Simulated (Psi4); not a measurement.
## Single-point calculation of SiH3Br

SiH3Br, SMILES [SiH3]Br, computed with BP86/aug-cc-pVDZ, RKS (Psi4 1.11).

The geometry comes from this level: PBE0-D4/def2-TZVP.

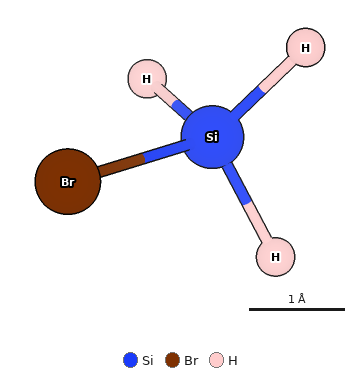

The structure as given in the input (ball-and-stick view, seen at a tilt). Bond lengths as drawn: Br–Si 2.22 Å and H–Si 1.48 Å.

## Input (job.py)
```python
import psi4

psi4.set_memory(1600000000)
psi4.set_num_threads(1)
psi4.set_output_file('psi4.out', False)

molecule = psi4.geometry("""
0 1
Si    -0.27858343     0.10601364    -0.08167396
Br     3.50170030    -1.33250258     1.02659372
H     -2.01170795    -0.19874250     2.09353309
H     -1.18211818    -1.38205120    -2.27196103
H     -0.02930965     2.80730154    -0.76649181
units bohr
symmetry c1
""")

psi4.set_options({
    'basis': 'aug-cc-pVDZ',
    'reference': 'rks',
    'puream': True,
    'scf_type': 'pk',
    'dft_radial_points': 99,
    'dft_spherical_points': 590,
    'd_convergence': 1e-08,
    'e_convergence': 1e-08,
})

energy_value = psi4.energy('bp86')
print(f'bp86 energy: {energy_value:.10f} Eh')
for k, v in sorted(psi4.core.scalar_variables().items()):
    print(f'{k:45s} {v:18.10f}')
```

Launch command:
```bash
python job.py
```

## The program's output
```
Psi4 1.11 release

   => Loading Basis Set <=

    Name: AUG-CC-PVDZ
    Role: ORBITAL
    Keyword: BASIS

         ---------------------------------------------------------
                                   SCF
                              RKS Reference
                        1 Threads,   1525 MiB Core
         ---------------------------------------------------------

  ==> Geometry <==

    Molecular point group: c1
    Full point group: C1

    Geometry (in Bohr), charge = 0, multiplicity = 1:

       Center              X                  Y                   Z               Mass
    ------------   -----------------  -----------------  -----------------  -----------------
         SI          -2.692240129744     1.024481665070    -0.789285511594    27.976926534650
         BR           1.088043600256    -0.414034554930     0.318982168406    78.918337600000
         H           -4.425364649744     0.719725525070     1.385921538406     1.007825032230
         H           -3.595774879744    -0.463583174930    -2.979572581594     1.007825032230
         H           -2.442966349744     3.725769565070    -1.474103361594     1.007825032230

  Running in c1 symmetry.

  Rotational constants: A =      2.82476  B =      0.14317  C =      0.14317 [cm^-1]
  Rotational constants: A =  84684.03225  B =   4292.02414  C =   4292.02330 [MHz]
  Nuclear repulsion =  150.830234156894988

  Charge       = 0
  Multiplicity = 1
  Electrons    = 52
  Nalpha       = 26
  Nbeta        = 26

  ==> Algorithm <==

  SCF Algorithm Type is PK.
  DIIS enabled.
  MOM disabled.
  Fractional occupation disabled.
  Guess Type is SAD.
  Energy threshold   = 1.00e-08
  Density threshold  = 1.00e-08
  Integral threshold = 1.00e-12

  ==> Primary Basis <==

  Basis Set: AUG-CC-PVDZ
    Blend: AUG-CC-PVDZ
    Number of shells: 40
    Number of basis functions: 90
    Number of Cartesian functions: 95
    Spherical Harmonics?: true
    Max angular momentum: 2

  ==> DFT Potential <==

   => LibXC <=

    Version 7.1.2

   => Composite Functional: BP86 <=

    BP86 GGA Exchange-Correlation Functional

    Deriv               =              1
    GGA                 =           TRUE
    Meta                =          FALSE

    Exchange Hybrid     =          FALSE
    MP2 Hybrid          =          FALSE

   => Exchange Functionals <=

    1.0000     XC_GGA_X_B88

   => Correlation Functionals <=

    1.0000     XC_GGA_C_P86

   => LibXC Density Thresholds  <==

    XC_GGA_C_P86:  1.00E-15
    XC_GGA_X_B88:  1.00E-15

   => Molecular Quadrature <=

    Radial Scheme          =       TREUTLER
    Pruning Scheme         =           NONE
    Nuclear Scheme         =       TREUTLER

    Blocking Scheme        =         OCTREE
    BS radius alpha        =              1
    Pruning alpha          =              1
    Radial Points          =             99
    Spherical Points       =            590
    Total Points           =         282283
    Total Blocks           =           2103
    Max Points             =            256
    Max Functions          =             90
    Weights Tolerance      =       1.00E-15

  ==> Integral Setup <==

  Using in-core PK algorithm.
   Calculation information:
      Number of atoms:                   5
      Number of AO shells:              40
      Number of primitives:            167
      Number of atomic orbitals:        95
      Number of basis functions:        90

      Integral cutoff                 1.00e-12
      Number of threads:                 1

  Performing in-core PK
  Using 16773120 doubles for integral storage.
  We computed 336340 shell quartets total.
  Whereas there are 336610 unique shell quartets.

  ==> DiskJK: Disk-Based J/K Matrices <==

    J tasked:                  Yes
    K tasked:                   No
    wK tasked:                  No
    Memory [MiB]:              500
    Schwarz Cutoff:          1E-12

  Cached 50.0% of DFT collocation blocks in 0.339 [GiB].

  Minimum eigenvalue in the overlap matrix is 4.0001896191E-04.
  Reciprocal condition number of the overlap matrix is 5.3082255299E-05.
    Using symmetric orthogonalization.

  ==> Pre-Iterations <==

  SCF Guess: Superposition of Atomic Densities via on-the-fly atomic UHF (no occupation information).

   -------------------------
    Irrep   Nso     Nmo
   -------------------------
     A         90      90
   -------------------------
    Total      90      90
   -------------------------

  ==> Iterations <==

                        Total Energy        Delta E     RMS |[F,P]|

   @RKS iter SAD: -2864.20659534611968   -2.86421e+03   0.00000e+00
   @RKS iter   1: -2865.56371647233391   -1.35712e+00   7.82585e-03 DIIS/ADIIS
   @RKS iter   2: -2865.59843680567610   -3.47203e-02   6.63405e-03 DIIS/ADIIS
   @RKS iter   3: -2865.74674861287485   -1.48312e-01   1.06988e-03 DIIS/ADIIS
   @RKS iter   4: -2865.75399341033744   -7.24480e-03   2.36370e-04 DIIS/ADIIS
   @RKS iter   5: -2865.75428131439048   -2.87904e-04   1.21072e-04 DIIS/ADIIS
   @RKS iter   6: -2865.75436473973878   -8.34253e-05   1.45894e-05 DIIS
   @RKS iter   7: -2865.75436617062405   -1.43089e-06   1.62516e-06 DIIS
   @RKS iter   8: -2865.75436618775257   -1.71285e-08   3.13782e-07 DIIS
   @RKS iter   9: -2865.75436618860613   -8.53561e-10   4.27472e-08 DIIS
   @RKS iter  10: -2865.75436618862250   -1.63709e-11   2.75610e-09 DIIS
  Energy and wave function converged.

  ==> Post-Iterations <==

   Electrons on quadrature grid:
      Ntotal   =   52.0000002064 ; deviation = 2.064e-07

    Orbital Energies [Eh]
    ---------------------

    Doubly Occupied:

       1A   -481.171973     2A    -65.521636     3A    -61.868559
       4A    -55.782703     5A    -55.780144     6A    -55.780144
       7A     -8.433883     8A     -6.309757     9A     -6.300491
      10A     -6.300491    11A     -5.109691    12A     -3.523767
      13A     -3.519570    14A     -3.519570    15A     -2.509555
      16A     -2.507005    17A     -2.507005    18A     -2.500089
      19A     -2.500089    20A     -0.724022    21A     -0.506148
      22A     -0.344507    23A     -0.344506    24A     -0.344394
      25A     -0.268451    26A     -0.268451

    Virtual:

      27A     -0.053987    28A     -0.020721    29A     -0.000128
      30A     -0.000127    31A      0.023038    32A      0.023038
      33A      0.034489    34A      0.035419    35A      0.068313
      36A      0.068313    37A      0.080620    38A      0.088384
      39A      0.088384    40A      0.103156    41A      0.103157
      42A      0.111905    43A      0.166803    44A      0.195080
      45A      0.195081    46A      0.234769    47A      0.234769
      48A      0.238929    49A      0.284439    50A      0.290026
      51A      0.301208    52A      0.301209    53A      0.362180
      54A      0.362181    55A      0.394022    56A      0.394022
      57A      0.406070    58A      0.436747    59A      0.436748
      60A      0.444034    61A      0.461880    62A      0.461880
      63A      0.505649    64A      0.569404    65A      0.593440
      66A      0.593442    67A      0.664852    68A      0.731747
      69A      0.731747    70A      0.750585    71A      0.750586
      72A      0.780361    73A      0.939781    74A      0.970074
      75A      0.970074    76A      1.054524    77A      1.054524
      78A      1.066440    79A      1.074519    80A      1.074520
      81A      1.203161    82A      1.464080    83A      1.564786
      84A      1.564788    85A      1.654251    86A      1.765547
      87A      1.765550    88A      1.803702    89A      1.955315
      90A      1.955321

    Final Occupation by Irrep:
              A
    DOCC [    26 ]
    NA   [    26 ]
    NB   [    26 ]

  @RKS Final Energy: -2865.75436618862250

   => Energetics <=

    Nuclear Repulsion Energy =            150.8302341568949885
    One-Electron Energy =               -4284.9153404359185515
    Two-Electron Energy =                1381.9335271069928694
    DFT Exchange-Correlation Energy =    -113.6027870165923872
    Empirical Dispersion Energy =           0.0000000000000000
    VV10 Nonlocal Energy =                  0.0000000000000000
    Total Energy =                      -2865.7543661886224982

Computation Completed

Properties will be evaluated at   0.000000,   0.000000,   0.000000 [a0]

Properties computed using the SCF density matrix

 Multipole Moments:

 ------------------------------------------------------------------------------------
     Multipole            Electronic (a.u.)      Nuclear  (a.u.)        Total (a.u.)
 ------------------------------------------------------------------------------------

 L = 1.  Multiply by 2.5417464519 to convert [e a0] to [Debye]
 Dipole X            :          9.6075347          -10.0739417           -0.4664070
 Dipole Y            :         -3.6559619            3.8334458            0.1774839
 Dipole Z            :          2.8166352           -2.9533757           -0.1367405
 Magnitude           :                                                    0.5174302

 ------------------------------------------------------------------------------------

	total time  =         28 seconds =       0.47 minutes
```

## Standard output
```
bp86 energy: -2865.7543661886 Eh
CURRENT ENERGY                                  -2865.7543661886
CURRENT REFERENCE ENERGY                        -2865.7543661886
DD SOLVATION ENERGY                                 0.0000000000
DFT FUNCTIONAL TOTAL ENERGY                     -2865.7543661886
DFT TOTAL ENERGY                                -2865.7543661886
DFT VV10 ENERGY                                     0.0000000000
DFT XC ENERGY                                    -113.6027870166
GRID ELECTRONS ALPHA                               26.0000001032
GRID ELECTRONS BETA                                26.0000001032
GRID ELECTRONS TOTAL                               52.0000002064
NUCLEAR REPULSION ENERGY                          150.8302341569
ONE-ELECTRON ENERGY                             -4284.9153404359
PCM POLARIZATION ENERGY                             0.0000000000
PE ENERGY                                           0.0000000000
SCF ITERATION ENERGY                            -2865.7543661886
SCF ITERATIONS                                     10.0000000000
SCF TOTAL ENERGY                                -2865.7543661886
TWO-ELECTRON ENERGY                              1381.9335271070
XC GRID RADIAL POINTS                              99.0000000000
XC GRID SPHERICAL POINTS                          590.0000000000
XC GRID TOTAL POINTS                           282283.0000000000
```

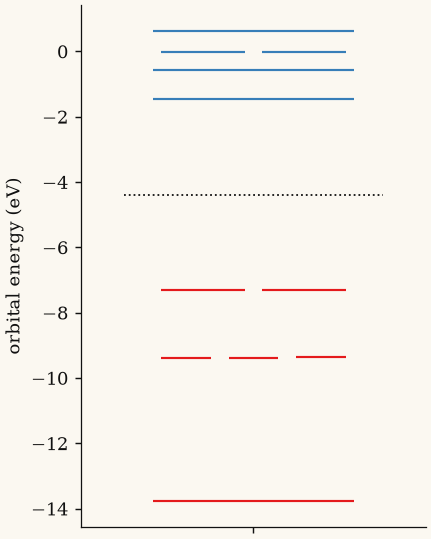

Orbital energies near the frontier; the dotted line parts filled from empty levels, and levels within 0.02 eV of each other stand side by side. Highest filled −7.30 eV, lowest empty −1.47 eV, 5.83 eV apart.

## Key numbers

```tsv
quantity	value
outcome	converged
total energy	−2865.754366 hartree
basis functions	90
HOMO	−7.30 eV
LUMO	−1.47 eV
dipole moment	1.32 D
hardware	1 thread of Intel Xeon @ 2.70GHz, 189 GiB of memory available, shared host
wall time	30 s
peak memory	0.92 GiB
```
